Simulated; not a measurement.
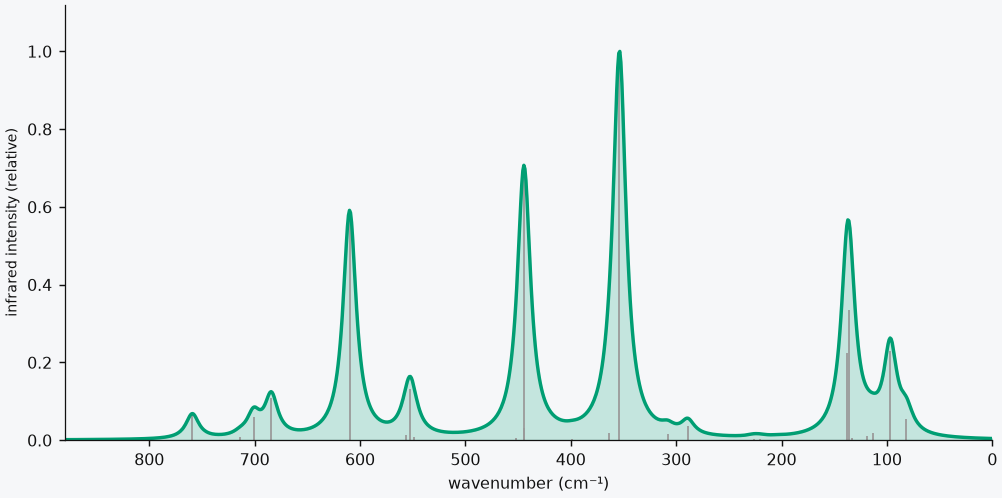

The figure shows the infrared spectrum of the zone-centre phonons for Sn₃GeO₈, space group Pmm2 (No. 25) (cell built by us, not taken from a database). Lines are broadened by Lorentzians of 15 cm⁻¹ full width; the spectrum is scaled to its strongest line. These are zero-field (TO) frequencies; inactive modes don't show.

Starting cell:
```cif
data_structure
_symmetry_space_group_name_H-M 'P 1'
_symmetry_Int_Tables_number 1
_cell_length_a 3.7553
_cell_length_b 6.4799
_cell_length_c 5.5778
_cell_angle_alpha 90.000
_cell_angle_beta 90.000
_cell_angle_gamma 90.000
_cell_volume 135.73
loop_
_atom_site_label
_atom_site_type_symbol
_atom_site_fract_x
_atom_site_fract_y
_atom_site_fract_z
_atom_site_occupancy
Sn1 Sn 0.50000 0.25306 0.53465 1
Sn2 Sn 0.00000 0.00000 0.98826 1
O1 O 0.50000 0.00000 0.32619 1
O2 O 0.00000 0.27365 0.14772 1
O3 O 0.00000 0.26073 0.68266 1
O4 O 0.50000 0.00000 0.81915 1
Sn3 Sn 0.50000 0.74694 0.53465 1
Ge1 Ge 0.00000 0.50000 0.95668 1
O5 O 0.50000 0.50000 0.33942 1
O6 O 0.00000 0.72635 0.14772 1
O7 O 0.00000 0.73927 0.68266 1
O8 O 0.50000 0.50000 0.84025 1
```

Method: perturbation theory at the zone centre of a relaxed insulator, optical modes (intensities summed over a level), dielectric tensors and Born charges, a negative frequency is imaginary, spin-unpolarised plane waves. Level: PBEsol.

- periodic directions: 3
- potentials: PAW
- wave cutoff: 420 eV
- k mesh: 6×4×4

Which are the strongest infrared lines?

Answer. The strongest infrared line is at 353.8 cm⁻¹, followed by 444.4 (67 % of it), 609.8 (59 % of it) and 136.2 (34 % of it).

Keep in mind: empty bands loosely converged; field response not settled on the k mesh; reference bands not vouched for.

The PBEsol phonon run behind this took 1.7 min (wall time) on one NVIDIA H100 GPU, with 2 threads of AMD EPYC 7R13 (Zen 3). The host was shared with other jobs. The program was a development build.
